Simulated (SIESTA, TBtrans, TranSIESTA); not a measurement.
# Pb(111) with the stacking steps - + + -: electron transport

Which level of theory is enough for the transmission of Pb(111) with the stacking steps - + + -? The current runs along the third cell vector; the first and last atoms are layers of the leads.

Main program and level: SIESTA 5.4.2, TranSIESTA 5.4.2 and TBtrans 5.4.2; PBE, numerical atomic orbitals (DZP), PseudoDojo norm-conserving files converted to PSML; other levels are named step by step, in the first sound run; inputs show where later runs differ.

## (1) The starting structure

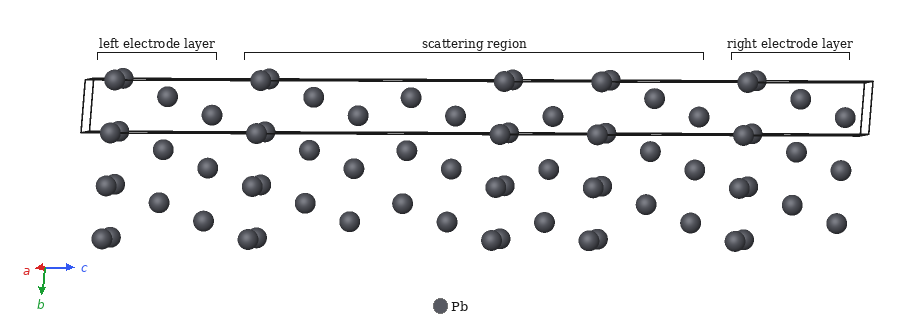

Start, viewed from the side, with the c axis across the page; lead dark grey. 1×3×1 cells are drawn. Some periodic images of atoms are drawn too.

The cell holds 16 atoms: 16 Pb. Cell: a = 3.557 Å, b = 3.557 Å, c = 46.465 Å, α = 90.0°, β = 90.0°, γ = 60.0°. Regions: left electrode layer, 3 atoms (3 Pb); scattering region, 10 atoms (10 Pb); right electrode layer, 3 atoms (3 Pb). The structure's axis is c.

Structure file:

```xyz
16
Lattice="3.5567 0.0000 0.0000 1.7784 3.0802 0.0000 0.0000 0.0000 46.4651" Properties=species:S:1:pos:R:3 pbc="T T T"
Pb    0.0000    0.0000    1.4520
Pb    1.7784    1.0267    4.3561
Pb    3.5567    2.0535    7.2602
Pb    0.0000    0.0000   10.1643
Pb    1.7784    1.0267   13.0683
Pb    3.5567    2.0535   15.9724
Pb    1.7784    1.0267   18.8765
Pb    3.5567    2.0535   21.7805
Pb    0.0000    0.0000   24.6846
Pb    3.5567    2.0535   27.5887
Pb    0.0000    0.0000   30.4928
Pb    1.7784    1.0267   33.3968
Pb    3.5567    2.0535   36.3009
Pb    0.0000    0.0000   39.2050
Pb    1.7784    1.0267   42.1090
Pb    3.5567    2.0535   45.0131
```

## (2) The electrode

The half-infinite leads enter through self-energies, which come from the Hamiltonian of one bulk principal layer. This run also gives the lead's Fermi level, to which the junction is matched.

ELEC.fdf

```
SystemLabel ELEC
NumberOfAtoms 3
NumberOfSpecies 1
%block ChemicalSpeciesLabel
  1 82 Pb
%endblock ChemicalSpeciesLabel
LatticeConstant 1.0 Ang
%block LatticeVectors
  3.556747 0.000000 0.000000
  1.778374 3.080233 0.000000
  0.000000 0.000000 8.712216
%endblock LatticeVectors
AtomicCoordinatesFormat Ang
%block AtomicCoordinatesAndAtomicSpecies
  0.000000 0.000000 1.452036 1
  1.778374 1.026744 4.356108 1
  3.556747 2.053489 7.260180 1
%endblock AtomicCoordinatesAndAtomicSpecies
XC.Functional GGA
XC.Authors PBE
PAO.BasisSize DZP
PAO.EnergyShift 0.01 Ry
PAO.SplitNorm 0.15
Mesh.Cutoff 250 Ry
ElectronicTemperature 300 K
Spin non-polarized
MaxSCFIterations 200
SCF.MustConverge true
SCF.DM.Tolerance 0.0001
SCF.H.Tolerance 0.001 eV
SCF.Mixer.Method Pulay
SCF.Mixer.Weight 0.05
SCF.Mixer.History 10
WriteMullikenPop 1
%block kgrid.MonkhorstPack
  8 0 0 0.0
  0 8 0 0.0
  0 0 12 0.0
%endblock kgrid.MonkhorstPack
Diag.ParallelOverK true
TS.HS.Save true
TS.DE.Save true
```

Run with:

```bash
OMP_NUM_THREADS=1 mpirun -n 4 siesta ELEC.fdf > dzp.lead.out
```

The program printed:

```text
[set-up: chosen lines alone; mixer, timer, moment and ruler lines and repeats of a warning are left out throughout]
                           *  WELCOME TO SIESTA  *
reinit: Reading from file ELEC.fdf
reinit: System Label: ELEC
Semicore shell(s) with 10 electrons included in the valence for Pb
%block PAO.Basis                 # Define Basis set
# WARNING: This information might be incomplete!
Pb                    4                    # Species label, number of l-shells
 n=6   0   2                         # n, l, Nzeta
   5.458      3.944
   1.000      1.000
 n=6   1   2                         # n, l, Nzeta
   7.641      5.652
   1.000      1.000
 n=5   2   1                         # n, l, Nzeta
   3.677
   1.000
 n=6   2   1                         # n, l, Nzeta
   7.641
   1.000
%endblock PAO.Basis
siesta: System type = bulk
initatomlists: Number of atoms, orbitals, and projectors:      3    54    54
redata: Spin configuration                          = none
redata: Mesh Cutoff                                 =   250.0000 Ry
redata: Max. number of SCF Iter                     =      200
Total number of electrons:    42.000000
siesta: k-grid: Number of k-points = 424
Attempting to read DM from file... Failed...
InitMesh: MESH = 30 x 30 x 90 = 81000
InitMesh: Mesh cutoff (required, used) =   250.000   262.167 Ry
[...]
iscf     Eharris(eV)        E_KS(eV)     FreeEng(eV)     dDmax    Ef(eV) dHmax(eV)
   scf:    1    -5745.546641    -5742.723402    -5742.726873  0.570394 -2.937749  2.752576
   scf:    2    -5742.855246    -5742.789695    -5742.793188  0.013260 -2.954344  2.556273
   scf:    3    -5743.478143    -5743.188283    -5743.192685  0.144476 -3.173469  0.051900
   scf:    4    -5743.185290    -5743.187067    -5743.191554  0.008978 -3.191943  0.142008
   scf:    5    -5743.189409    -5743.188369    -5743.192788  0.006444 -3.184946  0.016920
   scf:    6    -5743.188417    -5743.188395    -5743.192805  0.000768 -3.184091  0.002171
   scf:    7    -5743.188398    -5743.188397    -5743.192805  0.000075 -3.184047  0.000715
SCF Convergence by DM+H criterion
max |DM_out - DM_in|         :     0.0000753683
max |H_out - H_in|      (eV) :     0.0007151718
SCF cycle converged after 7 iterations
[...]
siesta: E_KS(eV) =            -5743.1884
[...]
Max    0.000001    constrained
[...]
siesta: Final energy (eV):
siesta:  Band Struct. =    -711.691123
siesta:       Kinetic =    2800.461458
siesta:       Hartree =    1054.896108
siesta:         Edftu =       0.000000
siesta:       Eso     =       0.000000
siesta:    Ext. field =       0.000000
siesta:         Exch. =   -1524.682756
siesta:         Corr. =    -104.254644
siesta:     Bulk bias =       0.000000
siesta:   Exch.-corr. =   -1628.937399
siesta:  Ion-electron =   -4697.634929
siesta:       Ion-ion =   -3271.973634
siesta:       Ekinion =       0.000000
siesta: D3 dispersion =       0.000000
siesta:         Total =   -5743.188397
siesta:         Fermi =      -3.184047
[...]
WARNING: BASIS_ENTHALPY and BASIS_HARRIS_ENTHALPY files are deprecated. They will be removed in future releases.
[...]
Mulliken Atomic Populations:
Atom #   charge [q] valence [e]  Species
     1    -0.000000   14.000000  Pb
     2     0.000000   14.000000  Pb
     3     0.000000   14.000000  Pb
--------------------
 Total     0.000000
[...]
Job completed
Job completed
```

Wall time 9 s (4 MPI ranks of Arm Neoverse N1, shared host); peak memory 0.66 GiB.

This step gave:

* free energy: -5743.1928 eV
* Fermi energy: -3.184 eV
* orbitals: 54
* largest coupling past the next principal layer: 0 eV

SIESTA lists orbital radii in bohr. The longest on the lead's atoms, 7.64 bohr, is 4.04 Å, so two such orbitals overlap up to 8.09 Å; the nearest atoms of layers two apart are 11.80 Å apart. The projectors of the pseudopotentials let the Hamiltonian reach a little farther than the overlap.

A principal layer may touch only the next one. The stored Hamiltonian has no element past the next layer.

## (3) Self-consistent junction, 0 V, case PBE, DZP

This step: PBE, numerical atomic orbitals (DZP), PseudoDojo norm-conserving files converted to PSML; open system by non-equilibrium Green functions (TranSIESTA 5.4.2).

Now the junction itself. A periodic cycle gives a start, then the density is found from Green functions with open boundaries, summed on a complex contour that starts below the deepest valence shell.

DEV.fdf

```
SystemLabel DEV
NumberOfAtoms 16
NumberOfSpecies 1
%block ChemicalSpeciesLabel
  1 82 Pb
%endblock ChemicalSpeciesLabel
LatticeConstant 1.0 Ang
%block LatticeVectors
  3.556747 0.000000 0.000000
  1.778374 3.080233 0.000000
  0.000000 0.000000 46.465150
%endblock LatticeVectors
AtomicCoordinatesFormat Ang
%block AtomicCoordinatesAndAtomicSpecies
  0.000000 0.000000 1.452036 1
  1.778374 1.026744 4.356108 1
  3.556747 2.053489 7.260180 1
  0.000000 0.000000 10.164251 1
  1.778374 1.026744 13.068323 1
  3.556747 2.053489 15.972395 1
  1.778374 1.026744 18.876467 1
  3.556747 2.053489 21.780539 1
  0.000000 0.000000 24.684611 1
  3.556747 2.053489 27.588683 1
  0.000000 0.000000 30.492754 1
  1.778374 1.026744 33.396826 1
  3.556747 2.053489 36.300898 1
  0.000000 0.000000 39.204970 1
  1.778374 1.026744 42.109042 1
  3.556747 2.053489 45.013114 1
%endblock AtomicCoordinatesAndAtomicSpecies
XC.Functional GGA
XC.Authors PBE
PAO.BasisSize DZP
PAO.EnergyShift 0.01 Ry
PAO.SplitNorm 0.15
Mesh.Cutoff 250 Ry
ElectronicTemperature 300 K
Spin non-polarized
MaxSCFIterations 200
SCF.MustConverge true
SCF.DM.Tolerance 0.002
SCF.H.Tolerance 0.03 eV
TS.SCF.DM.Tolerance 0.0001
TS.SCF.H.Tolerance 2.205e-04 Ry
SCF.Mixer.Method Pulay
SCF.Mixer.Weight 0.05
SCF.Mixer.History 10
WriteMullikenPop 1
%block kgrid.MonkhorstPack
  8 0 0 0.0
  0 8 0 0.0
  0 0 2 0.0
%endblock kgrid.MonkhorstPack
%block TS.Elecs
  Left
  Right
%endblock TS.Elecs
%block TS.Elec.Left
  HS ELEC.TSHS
  DM-init bulk
  chemical-potential Left
  semi-inf-direction -A3
  electrode-position 1
  bulk true
  Eta 0.0001 eV
  Out-of-core true
  tbt.Out-of-core false
%endblock TS.Elec.Left
%block TS.Elec.Right
  HS ELEC.TSHS
  DM-init bulk
  chemical-potential Right
  semi-inf-direction +A3
  electrode-position end -1
  bulk true
  Eta 0.0001 eV
  Out-of-core true
  tbt.Out-of-core false
%endblock TS.Elec.Right
%block TS.ChemPots
  Left
  Right
%endblock TS.ChemPots
%block TS.ChemPot.Left
  mu V/2
  contour.eq
    begin
      C-Left
      T-Left
    end
%endblock TS.ChemPot.Left
%block TS.Contour.C-Left
  part circle
  from -40.0 eV + V/2 to -10 kT + V/2
  points 25
  method g-legendre
%endblock TS.Contour.C-Left
%block TS.Contour.T-Left
  part tail
  from prev to inf
  points 10
  method g-fermi
%endblock TS.Contour.T-Left
%block TS.ChemPot.Right
  mu -V/2
  contour.eq
    begin
      C-Right
      T-Right
    end
%endblock TS.ChemPot.Right
%block TS.Contour.C-Right
  part circle
  from -40.0 eV - V/2 to -10 kT - V/2
  points 25
  method g-legendre
%endblock TS.Contour.C-Right
%block TS.Contour.T-Right
  part tail
  from prev to inf
  points 10
  method g-fermi
%endblock TS.Contour.T-Right
TS.Elecs.Neglect.Principal true
TS.Contours.Eq.Pole 2.5 eV
%block TS.Contours.nEq
  neq
%endblock TS.Contours.nEq
%block TS.Contour.nEq.neq
  part line
  from -|V|/2 - 5 kT to |V|/2 + 5 kT
  delta 0.02 eV
  method mid-rule
%endblock TS.Contour.nEq.neq
Diag.ParallelOverK true
SaveElectrostaticPotential true
DM.UseSaveDM true
SolutionMethod transiesta
TS.Voltage 0 eV
TS.SCF.dQ.Converge false
TS.Contours.nEq.Eta 0.005 eV
```

Run with:

```bash
OMP_NUM_THREADS=1 mpirun -n 4 siesta DEV.fdf > dzp.scf0.out
```

The program printed:

```text
[set-up: chosen lines alone; mixer, timer, moment and ruler lines and repeats of a warning are left out throughout]
                           *  WELCOME TO SIESTA  *
reinit: Reading from file DEV.fdf
reinit: System Label: DEV
Semicore shell(s) with 10 electrons included in the valence for Pb
# WARNING: This information might be incomplete!
siesta: System type = bulk
initatomlists: Number of atoms, orbitals, and projectors:     16   288   288
redata: Spin configuration                          = none
redata: Mesh Cutoff                                 =   250.0000 Ry
redata: Max. number of SCF Iter                     =      200
Total number of electrons:   224.000000
siesta: k-grid: Number of k-points = 77
Electrode: Left has very few k-points in the semi-infinite direction, at least 20 is recommended.
ts: Voltage                                         =    0.0000 Volts
ts: Electronic temperature                          =  300.000000 K
ts: Solution method                                 =    BTD
ts:           >> Electrodes <<
ts: >> Left
ts:   Semi-infinite direction for electrode         = negative wrt. E3
ts:   Chemical shift                                =    0.000000 eV
ts:   Electronic temperature                        =  300.000000 K
ts:   Bulk H, S in electrode region                 =    T
ts: >> Right
ts:   Semi-infinite direction for electrode         = positive wrt. E3
ts:   Chemical shift                                =    0.000000 eV
ts:   Electronic temperature                        =  300.000000 K
ts:   Bulk H, S in electrode region                 =    T
ts:            >> Residual contour <<
ts:    Number of poles                              =   16
ts:          >> Equilibrium contour <<
 Left principal cell is perfect!
 Right principal cell is perfect!
Attempting to read DM, EDM from TSDE file... Failed...
Attempting to read DM from file... Failed...
transiesta: Initialization run using siesta
InitMesh: MESH = 30 x 30 x 450 = 405000
InitMesh: Mesh cutoff (required, used) =   250.000   259.222 Ry
[...]
iscf     Eharris(eV)        E_KS(eV)     FreeEng(eV)     dDmax    Ef(eV) dHmax(eV)
   scf:    1   -30642.073757   -30627.528768   -30627.546743  0.572063 -2.939024  6.936706
   scf:    2   -30595.542809   -30617.997998   -30618.017301  0.041320 -2.808975 58.716794
   scf:    3   -30631.102917   -30627.625224   -30627.644103  0.018833 -2.943012 15.107497
   scf:    4   -30629.170438   -30628.471521   -30628.490452  0.024692 -3.023938  9.165596
   scf:    5   -30630.442570   -30629.677371   -30629.698100  0.106973 -3.496496 12.761092
   scf:    6   -30629.973827   -30630.176084   -30630.195496  0.020688 -3.616981  2.474174
   scf:    7   -30630.185438   -30630.197500   -30630.217261  0.004988 -3.627325  0.765211
   scf:    8   -30630.195935   -30630.197684   -30630.217485  0.001205 -3.631409  0.862476
   scf:    9   -30630.175241   -30630.194477   -30630.214018  0.001423 -3.640289  1.373377
   scf:   10   -30630.190304   -30630.199062   -30630.218825  0.002132 -3.633814  0.655574
   scf:   11   -30630.199530   -30630.200498   -30630.220162  0.000830 -3.638455  0.183194
   scf:   12   -30630.200592   -30630.200601   -30630.220286  0.000163 -3.637987  0.009968
SCF Convergence by DM+H criterion
max |DM_out - DM_in|         :     0.0001633347
max |H_out - H_in|      (eV) :     0.0099679144
SCF cycle converged after 12 iterations
[...]
*  WELCOME TO TRANSIESTA  *
[...]
transiesta: Initializing bulk DM in electrodes.
[...]
transiesta: Charge distribution, target =    224.00000
Total charge                  [Q]  :    223.99451
Device                        [D]  :    139.45357
Left                          [E1] :    41.44715
Left                 / device [C1] :     0.54890
Right                         [E2] :    41.44715
Right                / device [C2] :     0.54490
Other                         [O]  :      0.55285
Excess charge                [dQ]  : -5.48696E-03
ts-q:         D        E1        C1        E2        C2         dQ
ts-q:   139.379    41.447     0.548    41.447     0.517 -0.108E+00
[...]
iscf     Eharris(eV)        E_KS(eV)     FreeEng(eV)     dDmax    Ef(eV) dHmax(eV)
ts-scf:    1   -33894.731038   -33895.508299   -33895.508299  0.012360 -3.637987  1.686185
ts-q:   139.835    41.447     0.644    41.447     0.780  0.706E+00
ts-scf:    2   -33899.421568   -33899.175655   -33899.175655  0.211797 -3.637987 16.509932
ts-q:   139.774    41.447     0.680    41.447     0.639  0.540E+00
ts-scf:    3   -33897.475740   -33899.427318   -33899.427318  0.147165 -3.637987  8.333756
ts-q:   139.504    41.447     0.330    41.447     0.494 -0.225E+00
ts-scf:    4   -33881.353845   -33890.645055   -33890.645055  0.134837 -3.637987 17.572426
ts-q:   139.454    41.447     0.545    41.447     0.560  0.679E-02
ts-scf:    5   -33899.482283   -33896.226104   -33896.226104  0.050434 -3.637987  1.158280
ts-q:   139.453    41.447     0.558    41.447     0.548  0.645E-02
ts-scf:    6   -33896.248490   -33896.246600   -33896.246600  0.005547 -3.637987  0.124893
ts-q:   139.448    41.447     0.554    41.447     0.546 -0.494E-02
ts-scf:    7   -33896.059810   -33896.155767   -33896.155767  0.001483 -3.637987  0.090215
ts-q:   139.449    41.447     0.555    41.447     0.547 -0.191E-02
ts-scf:    8   -33896.211932   -33896.183215   -33896.183215  0.000479 -3.637987  0.041681
ts-q:   139.451    41.447     0.555    41.447     0.549  0.217E-02
ts-scf:    9   -33896.249707   -33896.215608   -33896.215608  0.000863 -3.637987  0.031853
ts-q:   139.446    41.447     0.551    41.447     0.547 -0.905E-02
ts-scf:   10   -33896.025486   -33896.123226   -33896.123226  0.001630 -3.637987  0.194033
ts-q:   139.451    41.447     0.555    41.447     0.550  0.298E-02
ts-scf:   11   -33896.327779   -33896.223247   -33896.223247  0.002356 -3.637987  0.043895
ts-q:   139.449    41.447     0.553    41.447     0.552  0.137E-02
ts-scf:   12   -33896.212446   -33896.218637   -33896.218637  0.000874 -3.637987  0.232811
ts-q:   139.449    41.447     0.554    41.447     0.549 -0.377E-03
ts-scf:   13   -33896.178743   -33896.199330   -33896.199330  0.001181 -3.637987  0.045755
ts-q:   139.449    41.447     0.554    41.447     0.550  0.330E-03
ts-scf:   14   -33896.210756   -33896.204889   -33896.204889  0.000138 -3.637987  0.028448
ts-q:   139.450    41.447     0.554    41.447     0.549  0.118E-03
ts-scf:   15   -33896.199877   -33896.202436   -33896.202436  0.000237 -3.637987  0.003650
ts-q:   139.450    41.447     0.554    41.447     0.549  0.154E-03
ts-scf:   16   -33896.202853   -33896.202637   -33896.202637  0.000035 -3.637987  0.001610
SCF Convergence by DM+H criterion
max |DM_out - DM_in|         :     0.0000348063
max |H_out - H_in|      (eV) :     0.0016097032
     Q(TS) - Q(dev)          :     0.0001538254
SCF cycle converged after 16 iterations
[...]
siesta: E_KS(eV) =           -30630.2153
[...]
Max    0.114693    constrained
[...]
Max    0.114693    constrained
[...]
transiesta: Charge distribution, target =    224.00000
Total charge                  [Q]  :    224.00015
Device                        [D]  :    139.44954
Left                          [E1] :    41.44715
Left                 / device [C1] :     0.55434
Right                         [E2] :    41.44715
Right                / device [C2] :     0.54913
Other                         [O]  :      0.55285
Excess charge                [dQ]  :  1.53825E-04
[...]
siesta: Final energy (eV):
siesta:  Band Struct. =   -3893.944778
siesta:       Kinetic =   14936.359337
siesta:       Hartree =    5527.927996
siesta:         Edftu =       0.000000
siesta:       Eso     =       0.000000
siesta:    Ext. field =       0.000000
siesta:         Exch. =   -8131.694974
siesta:         Corr. =    -556.036087
siesta:     Bulk bias =       0.000000
siesta:   Exch.-corr. =   -8687.731062
siesta:  Ion-electron =  -24956.448961
siesta:       Ion-ion =  -17450.322604
siesta:       Ekinion =       0.000000
siesta: D3 dispersion =       0.000000
siesta:         Total =  -30630.215294
ts:         E-dN  =       0.000000
ts:     Band Stru =   -2437.429812
ts:       Kinetic =    9339.144701
ts:      Ion-elec =  -22625.221668
ts:         Total =  -33896.202637
siesta:         Fermi =      -3.637987
siesta: Atomic forces (eV/Ang):
siesta:      1    0.000000    0.000000    0.000991
siesta:      2    0.000000    0.000001    0.003467
siesta:      3   -0.000002   -0.000002   -0.095783
siesta:      4    0.000000    0.000000    0.038100
siesta:      5   -0.000002   -0.000001   -0.056795
siesta:      6   -0.000002   -0.000002   -0.048434
siesta:      7    0.000004    0.000003    0.114693
siesta:      8    0.000000   -0.000000   -0.001017
siesta:      9   -0.000004   -0.000002   -0.113952
siesta:     10    0.000003    0.000001    0.047354
siesta:     11    0.000002    0.000001    0.057833
siesta:     12   -0.000001    0.000000   -0.040633
siesta:     13   -0.000000   -0.000000    0.009690
siesta:     14    0.000003    0.000002    0.083983
siesta:     15   -0.000001    0.000000    0.001082
siesta:     16    0.000000   -0.000000   -0.000666
siesta: ----------------------------------------
siesta:    Tot    0.000001    0.000000   -0.000086
[...]
WARNING: BASIS_ENTHALPY and BASIS_HARRIS_ENTHALPY files are deprecated. They will be removed in future releases.
[...]
Mulliken Atomic Populations:
Atom #   charge [q] valence [e]  Species
     1    -0.000000   14.000000  Pb
     2    -0.000052   14.000052  Pb
     3    -0.000691   14.000691  Pb
     4     0.000093   13.999907  Pb
     5     0.002213   13.997787  Pb
     6    -0.000858   14.000858  Pb
     7    -0.002805   14.002805  Pb
     8     0.004112   13.995888  Pb
     9    -0.002812   14.002812  Pb
    10    -0.000866   14.000866  Pb
    11     0.002085   13.997915  Pb
    12    -0.000818   14.000818  Pb
    13    -0.001616   14.001616  Pb
    14     0.001864   13.998136  Pb
    15    -0.000003   14.000003  Pb
    16     0.000000   14.000000  Pb
--------------------
 Total    -0.000154
[...]
Job completed
Job completed
```

It took 2.3 min on 4 MPI ranks; peak memory 0.96 GiB.

This step gave:

```
orbitals                         : 288
excess charge of the open region : 1.54e-4 e
```

The open region is not held to a fixed charge; it ends 1.5e-4 electron over neutrality, which is small.

(Part 1 of 4 ends here.)

[Logs are printed without paths, hosts, clocks, repeated set-up lines and the standing remarks that a program may print on its own settings, such as how far it seeks lower states.]

[Hosts, paths, dates, database ids (printed as entryN), source tags and the programs' standing remarks are cut or masked in the printed files.]

[The hand estimate by Mott's formula is printed only where it lies within 25 % of the full integral.]
